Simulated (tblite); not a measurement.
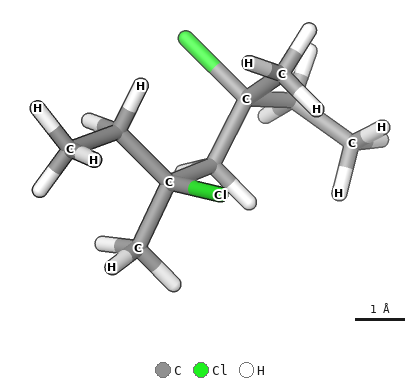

Fig. 1: The starting structure (stick view, seen at a tilt). Bond lengths as drawn: C–C 1.53 to 1.57 Å, C–Cl 1.81 to 1.82 Å and C–H 1.08 to 1.12 Å.

# C9H18Cl2: geometry relaxation

System: C9H18Cl2.
Method: GFN2-xTB geometry optimisation, gas phase (tblite 0.8.0).

The input:
```
{"job": {"xc": "GFN2-xTB", "basis": "xTB", "kind": "relax"}, "charge": 0, "multiplicity": 1}
C      3.520400     0.528200     0.397700
C      2.011700     0.391800     0.666500
C      1.208500    -0.402500    -0.369000
C      1.837500    -1.773400    -0.635600
Cl     1.247600     0.470900    -1.948300
C     -0.293600    -0.648400     0.031200
C     -1.231000     0.488500     0.533100
C     -1.205000     1.767500    -0.301300
Cl    -0.753100     0.943100     2.230800
C     -2.693400    -0.050600     0.665900
C     -3.397600    -0.387400    -0.650500
H      4.017300    -0.439800     0.423800
H      3.700700     1.007500    -0.556900
H      3.975100     1.155600     1.169300
H      1.612000     1.409200     0.782800
H      1.910000    -0.101700     1.664400
H      1.925900    -2.345200     0.309800
H      1.232700    -2.383800    -1.320400
H      2.839000    -1.699500    -1.058100
H     -0.759700    -1.118400    -0.829000
H     -0.294200    -1.424600     0.811400
H     -0.250300     2.283700    -0.249700
H     -1.415000     1.560600    -1.346400
H     -1.977500     2.467600     0.038600
H     -2.696000    -0.943300     1.296500
H     -3.318300     0.692900     1.187400
H     -4.409500    -0.731700    -0.438400
H     -2.885900    -1.179600    -1.195000
H     -3.478200     0.490800    -1.299900
```

The first line tells a small driver script what to run in tblite; the rest is the geometry in Å.

Hardware: 1 CPU thread, shared host.

Run as:
```bash
OMP_NUM_THREADS=1 python <driver script> task.json out
```

What the program printed:
```
step      E/eV     max force
  0   -1022.55504    0.833
  1   -1022.59546    0.362
  2   -1022.61290    0.263
  3   -1022.62984    0.318
  4   -1022.64390    0.287
  5   -1022.65214    0.241
  6   -1022.65715    0.140
  7   -1022.66051    0.146
  8   -1022.66359    0.148
  9   -1022.66653    0.139
 10   -1022.66892    0.087
 11   -1022.67084    0.116
 12   -1022.67266    0.113
 13   -1022.67457    0.108
 14   -1022.67629    0.086
 15   -1022.67750    0.070
 16   -1022.67832    0.070
 17   -1022.67890    0.057
 18   -1022.67930    0.038
 19   -1022.67930    0.038
 20   -1022.67947    0.036
 21   -1022.67987    0.028
 22   -1022.68002    0.028
 23   -1022.68037    0.028
 24   -1022.68062    0.027
 25   -1022.68084    0.026
 26   -1022.68099    0.027
 27   -1022.68114    0.021
 28   -1022.68129    0.024
 29   -1022.68144    0.030
 30   -1022.68157    0.026
 31   -1022.68169    0.021
 32   -1022.68180    0.023
 33   -1022.68191    0.023
 34   -1022.68202    0.025
 35   -1022.68212    0.018
 36   -1022.68220    0.022
 37   -1022.68227    0.024
 38   -1022.68235    0.020
 39   -1022.68242    0.016
 40   -1022.68247    0.011
 41   -1022.68249    0.010
 42   -1022.68251    0.010
 43   -1022.68254    0.014
 44   -1022.68257    0.012
 45   -1022.68259    0.011
 46   -1022.68262    0.009
 47   -1022.68264    0.009
 48   -1022.68266    0.010
 49   -1022.68268    0.007
 50   -1022.68269    0.006
 51   -1022.68270    0.006
 52   -1022.68271    0.010
 53   -1022.68272    0.010
 54   -1022.68274    0.009
 55   -1022.68276    0.008
 56   -1022.68277    0.008
 57   -1022.68279    0.009
 58   -1022.68280    0.006
 59   -1022.68281    0.007
 60   -1022.68283    0.007
 61   -1022.68284    0.008
 62   -1022.68285    0.007
 63   -1022.68286    0.007
 64   -1022.68287    0.006
 65   -1022.68288    0.007
 66   -1022.68290    0.009
 67   -1022.68292    0.010
 68   -1022.68294    0.009
 69   -1022.68297    0.010
 70   -1022.68299    0.011
 71   -1022.68301    0.012
 72   -1022.68304    0.011
 73   -1022.68307    0.012
 74   -1022.68310    0.012
 75   -1022.68313    0.010
 76   -1022.68315    0.009
 77   -1022.68318    0.009
 78   -1022.68319    0.007
 79   -1022.68321    0.006
 80   -1022.68322    0.006
 81   -1022.68323    0.008
 82   -1022.68324    0.008
 83   -1022.68325    0.007
 84   -1022.68326    0.005
 85   -1022.68327    0.006
 86   -1022.68328    0.006
 87   -1022.68329    0.007
 88   -1022.68330    0.009
 89   -1022.68332    0.008
 90   -1022.68333    0.008
 91   -1022.68335    0.009
 92   -1022.68336    0.007
 93   -1022.68337    0.006
 94   -1022.68337    0.005
 95   -1022.68338    0.005
 96   -1022.68339    0.006
 97   -1022.68339    0.005
 98   -1022.68340    0.004
```

Trajectory as extended XYZ (Å, eV, eV/Å), 8 of the 12 frames kept, from step=0 to step=98:
```
29
Properties=species:S:1:pos:R:3:forces:R:3 step=0 energy=-1022.55504
C     3.5204    0.5282    0.3977   -0.2150  -0.0290   0.1140
C     2.0117    0.3918    0.6665    0.2240   0.0450   0.8010
C     1.2085   -0.4025   -0.3690   -0.4710  -0.1770   0.3270
C     1.8375   -1.7734   -0.6356   -0.0230  -0.6140   0.4080
Cl    1.2476    0.4709   -1.9483   -0.0300   0.0670   0.1060
C    -0.2936   -0.6484    0.0312    0.3520   0.1590   0.3670
C    -1.2310    0.4885    0.5331   -0.2150  -0.1910  -0.2880
C    -1.2050    1.7675   -0.3013   -0.2340   0.1490   0.0570
Cl   -0.7531    0.9431    2.2308   -0.0210  -0.1100  -0.2450
C    -2.6934   -0.0506    0.6659    0.1210   0.1680  -0.0070
C    -3.3976   -0.3874   -0.6505    0.0510   0.1750  -0.1420
H     4.0173   -0.4398    0.4238   -0.0300   0.0750  -0.0580
H     3.7007    1.0075   -0.5569    0.0030  -0.0430  -0.1700
H     3.9751    1.1556    1.1693   -0.1610  -0.1160  -0.0830
H     1.6120    1.4092    0.7828   -0.0560  -0.3210  -0.1530
H     1.9100   -0.1017    1.6644   -0.1350   0.2030  -0.7060
H     1.9259   -2.3452    0.3098   -0.0850   0.3670  -0.3950
H     1.2327   -2.3838   -1.3204    0.0970   0.3390   0.1540
H     2.8390   -1.6995   -1.0581   -0.1590   0.1730  -0.0150
H    -0.7597   -1.1184   -0.8290   -0.1350   0.1500  -0.2470
H    -0.2942   -1.4246    0.8114    0.1340   0.2430  -0.0280
H    -0.2503    2.2837   -0.2497    0.0390  -0.1330   0.0640
H    -1.4150    1.5606   -1.3464    0.0940  -0.2000  -0.0380
H    -1.9775    2.4676    0.0386    0.1660  -0.2030   0.1040
H    -2.6960   -0.9433    1.2965    0.1610   0.0060  -0.0230
H    -3.3183    0.6929    1.1874    0.3940  -0.0560  -0.1340
H    -4.4095   -0.7317   -0.4384    0.0830   0.0150   0.0300
H    -2.8859   -1.1796   -1.1950   -0.0160   0.0810   0.0260
H    -3.4782    0.4908   -1.2999    0.0680  -0.2210   0.1720
29
Properties=species:S:1:pos:R:3:forces:R:3 step=17 energy=-1022.67890
C     3.4665    0.5190    0.3933   -0.0140   0.0000   0.0040
C     1.9776    0.3901    0.7035    0.0050  -0.0050  -0.0060
C     1.1828   -0.3981   -0.3390    0.0140  -0.0220   0.0510
C     1.8152   -1.7611   -0.6157    0.0050   0.0080  -0.0040
Cl    1.2361    0.5098   -1.8992   -0.0010   0.0150  -0.0340
C    -0.2870   -0.6504    0.0352   -0.0180   0.0070  -0.0090
C    -1.2076    0.4785    0.5119   -0.0260  -0.0050  -0.0110
C    -1.1820    1.7501   -0.3189    0.0050  -0.0200  -0.0070
Cl   -0.7302    0.9315    2.2030    0.0070   0.0100   0.0270
C    -2.6433   -0.0564    0.6551   -0.0170  -0.0060   0.0020
C    -3.3633   -0.3836   -0.6513    0.0010   0.0010   0.0190
H     3.9660   -0.4462    0.4192   -0.0060   0.0240   0.0060
H     3.6147    0.9672   -0.5870    0.0070  -0.0180   0.0260
H     3.9344    1.1579    1.1393   -0.0100   0.0100  -0.0310
H     1.5608    1.3933    0.7947   -0.0180  -0.0190  -0.0010
H     1.8512   -0.1081    1.6669   -0.0020  -0.0110  -0.0040
H     1.9095   -2.3135    0.3171    0.0250  -0.0160  -0.0120
H     1.1962   -2.3354   -1.3016    0.0020  -0.0010   0.0010
H     2.7983   -1.6493   -1.0621    0.0010  -0.0050  -0.0070
H    -0.7600   -1.0908   -0.8455   -0.0060   0.0210  -0.0130
H    -0.2855   -1.4168    0.8164    0.0070   0.0270   0.0030
H    -0.2197    2.2502   -0.2587   -0.0050  -0.0160   0.0100
H    -1.3767    1.5145   -1.3616    0.0060   0.0030  -0.0050
H    -1.9482    2.4345    0.0416    0.0230   0.0060  -0.0240
H    -2.6199   -0.9509    1.2825    0.0010   0.0040  -0.0050
H    -3.2268    0.6993    1.1856   -0.0060  -0.0070   0.0080
H    -4.3683   -0.7273   -0.4161    0.0060   0.0000  -0.0270
H    -2.8639   -1.1723   -1.2089    0.0090   0.0200   0.0240
H    -3.4468    0.4923   -1.2887    0.0060  -0.0050   0.0190
29
Properties=species:S:1:pos:R:3:forces:R:3 step=26 energy=-1022.68099
C     3.4631    0.5208    0.3948   -0.0060   0.0060  -0.0010
C     1.9748    0.3870    0.7048    0.0060   0.0000  -0.0040
C     1.1826   -0.4005   -0.3385    0.0010  -0.0040   0.0190
C     1.8171   -1.7624   -0.6179   -0.0020   0.0050  -0.0050
Cl    1.2376    0.5085   -1.9020    0.0040  -0.0050   0.0050
C    -0.2892   -0.6472    0.0342   -0.0080  -0.0050   0.0050
C    -1.2116    0.4800    0.5139   -0.0090  -0.0040  -0.0080
C    -1.1801    1.7477   -0.3219    0.0030  -0.0020   0.0020
Cl   -0.7318    0.9349    2.2059   -0.0020   0.0060  -0.0070
C    -2.6472   -0.0565    0.6612   -0.0010  -0.0020  -0.0080
C    -3.3630   -0.3818   -0.6474    0.0070   0.0030   0.0040
H     3.9660   -0.4423    0.4277   -0.0030   0.0210   0.0160
H     3.6130    0.9612   -0.5883   -0.0110  -0.0110   0.0020
H     3.9292    1.1693    1.1330   -0.0110   0.0010  -0.0050
H     1.5499    1.3865    0.7971    0.0100  -0.0030   0.0100
H     1.8501   -0.1147    1.6669   -0.0010  -0.0030  -0.0080
H     1.9221   -2.3205    0.3104   -0.0050   0.0100   0.0060
H     1.1955   -2.3365   -1.3013    0.0040  -0.0080  -0.0090
H     2.7983   -1.6472   -1.0681   -0.0070   0.0030  -0.0200
H    -0.7620   -1.0817   -0.8495   -0.0060  -0.0060   0.0090
H    -0.2876   -1.4109    0.8170   -0.0030  -0.0210  -0.0090
H    -0.2143    2.2395   -0.2557   -0.0030   0.0080  -0.0090
H    -1.3707    1.5119   -1.3656    0.0140  -0.0110   0.0080
H    -1.9427    2.4398    0.0298    0.0070   0.0060   0.0000
H    -2.6203   -0.9533    1.2851   -0.0020   0.0140   0.0000
H    -3.2313    0.6971    1.1942    0.0050  -0.0120   0.0020
H    -4.3696   -0.7300   -0.4260    0.0180   0.0040   0.0080
H    -2.8544   -1.1670   -1.2010   -0.0030   0.0130  -0.0040
H    -3.4433    0.4962   -1.2818    0.0040  -0.0050   0.0040
29
Properties=species:S:1:pos:R:3:forces:R:3 step=44 energy=-1022.68257
C     3.4545    0.5267    0.3976   -0.0010  -0.0010   0.0010
C     1.9685    0.3800    0.7096    0.0050   0.0020   0.0030
C     1.1789   -0.4048   -0.3370    0.0030  -0.0010   0.0020
C     1.8172   -1.7624   -0.6243    0.0040  -0.0080  -0.0040
Cl    1.2329    0.5091   -1.8976    0.0050   0.0000  -0.0050
C    -0.2917   -0.6532    0.0362    0.0000   0.0040   0.0000
C    -1.2080    0.4786    0.5162   -0.0110  -0.0040  -0.0040
C    -1.1715    1.7421   -0.3259    0.0010  -0.0020   0.0050
Cl   -0.7283    0.9383    2.2064   -0.0010  -0.0010   0.0000
C    -2.6441   -0.0537    0.6642   -0.0050  -0.0010  -0.0040
C    -3.3588   -0.3746   -0.6456   -0.0010   0.0020   0.0020
H     3.9715   -0.4273    0.4569   -0.0020   0.0010   0.0010
H     3.5977    0.9429   -0.5967    0.0000  -0.0010   0.0020
H     3.9095    1.2010    1.1193   -0.0020   0.0030  -0.0060
H     1.5386    1.3762    0.8109    0.0010  -0.0030   0.0020
H     1.8480   -0.1303    1.6677    0.0020   0.0040  -0.0020
H     1.9362   -2.3191    0.3031    0.0020   0.0000   0.0010
H     1.1921   -2.3407   -1.3011   -0.0030  -0.0050  -0.0030
H     2.7912   -1.6404   -1.0881    0.0080   0.0020   0.0020
H    -0.7673   -1.0831   -0.8483    0.0020  -0.0080   0.0050
H    -0.2918   -1.4213    0.8151    0.0010   0.0020  -0.0030
H    -0.2064    2.2352   -0.2584    0.0000   0.0030  -0.0010
H    -1.3544    1.4975   -1.3689   -0.0010   0.0050   0.0070
H    -1.9352    2.4376    0.0170    0.0000  -0.0040  -0.0040
H    -2.6187   -0.9508    1.2875   -0.0040   0.0050  -0.0030
H    -3.2270    0.6996    1.1987    0.0020  -0.0040  -0.0010
H    -4.3623   -0.7303   -0.4239    0.0030   0.0030  -0.0010
H    -2.8467   -1.1522   -1.2065   -0.0040   0.0070   0.0020
H    -3.4444    0.5075   -1.2736   -0.0040  -0.0020   0.0050
29
Properties=species:S:1:pos:R:3:forces:R:3 step=53 energy=-1022.68272
C     3.4538    0.5282    0.3974    0.0000  -0.0010   0.0000
C     1.9684    0.3790    0.7104    0.0000   0.0020   0.0010
C     1.1802   -0.4062   -0.3371   -0.0030   0.0000   0.0010
C     1.8195   -1.7635   -0.6249    0.0030  -0.0050   0.0020
Cl    1.2356    0.5080   -1.8978   -0.0040  -0.0010   0.0000
C    -0.2906   -0.6553    0.0362   -0.0030   0.0030   0.0030
C    -1.2078    0.4769    0.5149   -0.0090  -0.0030   0.0010
C    -1.1711    1.7417   -0.3257    0.0000  -0.0060   0.0020
Cl   -0.7288    0.9350    2.2060    0.0010   0.0020   0.0010
C    -2.6449   -0.0529    0.6632   -0.0030  -0.0020  -0.0010
C    -3.3616   -0.3712   -0.6458    0.0000   0.0020   0.0010
H     3.9723   -0.4244    0.4627    0.0050   0.0010  -0.0010
H     3.5956    0.9385   -0.5996    0.0010  -0.0010   0.0000
H     3.9074    1.2086    1.1140    0.0000   0.0000  -0.0010
H     1.5366    1.3741    0.8134    0.0010   0.0020  -0.0040
H     1.8493   -0.1317    1.6684    0.0020  -0.0010  -0.0030
H     1.9398   -2.3199    0.3023    0.0000  -0.0010   0.0050
H     1.1942   -2.3426   -1.3011    0.0020   0.0000  -0.0020
H     2.7935   -1.6407   -1.0888    0.0030   0.0030   0.0000
H    -0.7658   -1.0900   -0.8462    0.0000   0.0030   0.0020
H    -0.2890   -1.4212    0.8171   -0.0010   0.0010   0.0000
H    -0.2066    2.2360   -0.2573   -0.0040   0.0000   0.0010
H    -1.3532    1.4979   -1.3689    0.0000   0.0020   0.0010
H    -1.9366    2.4355    0.0167    0.0070  -0.0030  -0.0010
H    -2.6219   -0.9502    1.2862    0.0020   0.0010  -0.0030
H    -3.2259    0.7012    1.1989    0.0020  -0.0020  -0.0010
H    -4.3641   -0.7294   -0.4234    0.0040   0.0020  -0.0020
H    -2.8485   -1.1462   -1.2093   -0.0050   0.0060  -0.0030
H    -3.4501    0.5125   -1.2710   -0.0010  -0.0020   0.0020
29
Properties=species:S:1:pos:R:3:forces:R:3 step=71 energy=-1022.68301
C     3.4541    0.5318    0.3918    0.0020   0.0010   0.0000
C     1.9693    0.3808    0.7081   -0.0010  -0.0010   0.0010
C     1.1800   -0.4101   -0.3347   -0.0060   0.0020  -0.0030
C     1.8249   -1.7655   -0.6190    0.0000  -0.0020   0.0000
Cl    1.2271    0.4982   -1.8990    0.0110   0.0020  -0.0030
C    -0.2903   -0.6609    0.0405   -0.0060   0.0020   0.0050
C    -1.2087    0.4719    0.5163   -0.0070   0.0010   0.0010
C    -1.1696    1.7366   -0.3239    0.0010   0.0000  -0.0010
Cl   -0.7320    0.9293    2.2083    0.0030   0.0010   0.0010
C    -2.6469   -0.0567    0.6611    0.0000  -0.0030  -0.0020
C    -3.3679   -0.3573   -0.6499    0.0020   0.0010   0.0020
H     3.9777   -0.4170    0.4700   -0.0010  -0.0040  -0.0020
H     3.5951    0.9294   -0.6103   -0.0050   0.0020  -0.0050
H     3.9055    1.2235    1.0989   -0.0010   0.0040   0.0040
H     1.5356    1.3751    0.8097    0.0010   0.0000  -0.0070
H     1.8545   -0.1276    1.6677   -0.0040  -0.0010   0.0010
H     1.9414   -2.3216    0.3090   -0.0010  -0.0010   0.0020
H     1.2070   -2.3467   -1.3000   -0.0050   0.0010   0.0030
H     2.8015   -1.6385   -1.0764    0.0020   0.0010   0.0000
H    -0.7656   -1.0993   -0.8400    0.0010   0.0020   0.0020
H    -0.2882   -1.4238    0.8242    0.0050  -0.0040   0.0020
H    -0.2055    2.2311   -0.2537    0.0040  -0.0020   0.0010
H    -1.3495    1.4926   -1.3673   -0.0030   0.0030  -0.0020
H    -1.9346    2.4317    0.0168   -0.0020  -0.0060   0.0010
H    -2.6238   -0.9622    1.2720    0.0000   0.0050   0.0030
H    -3.2255    0.6920    1.2070    0.0070  -0.0080   0.0000
H    -4.3671   -0.7249   -0.4280    0.0050   0.0010  -0.0040
H    -2.8533   -1.1200   -1.2286   -0.0020   0.0080  -0.0030
H    -3.4652    0.5361   -1.2598    0.0020  -0.0050   0.0020
29
Properties=species:S:1:pos:R:3:forces:R:3 step=80 energy=-1022.68322
C     3.4519    0.5352    0.3866    0.0030   0.0000   0.0020
C     1.9680    0.3839    0.7061    0.0000   0.0010  -0.0020
C     1.1797   -0.4120   -0.3334   -0.0020  -0.0010  -0.0030
C     1.8262   -1.7674   -0.6125    0.0000  -0.0040  -0.0010
Cl    1.2283    0.4906   -1.9012   -0.0030   0.0000   0.0000
C    -0.2896   -0.6647    0.0436   -0.0030   0.0020   0.0010
C    -1.2087    0.4675    0.5184   -0.0020   0.0030  -0.0010
C    -1.1683    1.7316   -0.3224    0.0000   0.0030  -0.0010
Cl   -0.7325    0.9248    2.2107    0.0000   0.0010  -0.0020
C    -2.6465   -0.0620    0.6607    0.0010  -0.0010  -0.0020
C    -3.3690   -0.3455   -0.6533    0.0000   0.0000   0.0020
H     3.9767   -0.4124    0.4711    0.0040  -0.0030  -0.0020
H     3.5897    0.9253   -0.6190   -0.0010   0.0010   0.0010
H     3.9034    1.2330    1.0875    0.0000   0.0040   0.0040
H     1.5338    1.3785    0.8025   -0.0030   0.0010   0.0000
H     1.8538   -0.1201    1.6681    0.0000   0.0020  -0.0010
H     1.9379   -2.3226    0.3166    0.0020  -0.0010   0.0020
H     1.2109   -2.3489   -1.2956   -0.0010  -0.0040   0.0000
H     2.8050   -1.6403   -1.0651    0.0010  -0.0050  -0.0030
H    -0.7658   -1.1058   -0.8351    0.0030   0.0000   0.0000
H    -0.2840   -1.4262    0.8288    0.0000  -0.0010  -0.0010
H    -0.2035    2.2248   -0.2521    0.0000   0.0040   0.0040
H    -1.3478    1.4883   -1.3660   -0.0020  -0.0030   0.0000
H    -1.9332    2.4268    0.0178    0.0000   0.0000   0.0030
H    -2.6223   -0.9744    1.2613   -0.0010   0.0000  -0.0020
H    -3.2238    0.6796    1.2173    0.0020  -0.0010  -0.0040
H    -4.3658   -0.7219   -0.4357    0.0010  -0.0030  -0.0010
H    -2.8517   -1.0950   -1.2465    0.0010   0.0050   0.0010
H    -3.4728    0.5572   -1.2483    0.0020  -0.0020   0.0040
29
Properties=species:S:1:pos:R:3:forces:R:3 step=98 energy=-1022.68340
C     3.4514    0.5404    0.3831   -0.0010   0.0000   0.0000
C     1.9675    0.3857    0.7016   -0.0020  -0.0010   0.0000
C     1.1801   -0.4167   -0.3335   -0.0010   0.0000  -0.0020
C     1.8259   -1.7739   -0.6064    0.0020   0.0000  -0.0010
Cl    1.2252    0.4788   -1.9055    0.0000   0.0010   0.0020
C    -0.2889   -0.6676    0.0459   -0.0010   0.0000   0.0010
C    -1.2076    0.4654    0.5197   -0.0010   0.0000   0.0010
C    -1.1684    1.7306   -0.3195    0.0010   0.0000  -0.0010
Cl   -0.7322    0.9218    2.2124    0.0000   0.0000   0.0000
C    -2.6451   -0.0656    0.6594   -0.0010   0.0000   0.0000
C    -3.3682   -0.3351   -0.6571    0.0010   0.0000   0.0010
H     3.9791   -0.4057    0.4692   -0.0010   0.0010  -0.0020
H     3.5892    0.9299   -0.6226   -0.0020  -0.0010   0.0000
H     3.8993    1.2408    1.0839    0.0020  -0.0020   0.0000
H     1.5300    1.3793    0.7931    0.0020   0.0010   0.0020
H     1.8544   -0.1139    1.6661    0.0000  -0.0010   0.0000
H     1.9406   -2.3236    0.3258    0.0000   0.0030   0.0010
H     1.2084   -2.3597   -1.2840    0.0000  -0.0010   0.0020
H     2.8033   -1.6504   -1.0630    0.0030   0.0010  -0.0010
H    -0.7660   -1.1111   -0.8311    0.0010   0.0010   0.0000
H    -0.2828   -1.4273    0.8328    0.0000  -0.0010   0.0010
H    -0.2049    2.2261   -0.2478    0.0020   0.0000   0.0010
H    -1.3473    1.4881   -1.3634    0.0000   0.0000  -0.0010
H    -1.9349    2.4236    0.0219    0.0010   0.0000  -0.0010
H    -2.6197   -0.9842    1.2503   -0.0010   0.0000   0.0000
H    -3.2219    0.6700    1.2241   -0.0020   0.0000  -0.0020
H    -4.3596   -0.7281   -0.4440    0.0030   0.0000  -0.0010
H    -2.8426   -1.0667   -1.2652   -0.0020   0.0020   0.0010
H    -3.4844    0.5769   -1.2353   -0.0020  -0.0030   0.0020
```

Summary:

```tsv
quantity	value
outcome	converged
total energy	−1022.6834 eV
wall time	1.4 s
peak memory	0.22 GiB
```

Hardware: one thread of Intel Xeon Platinum 8581C. The machine was shared with other jobs.
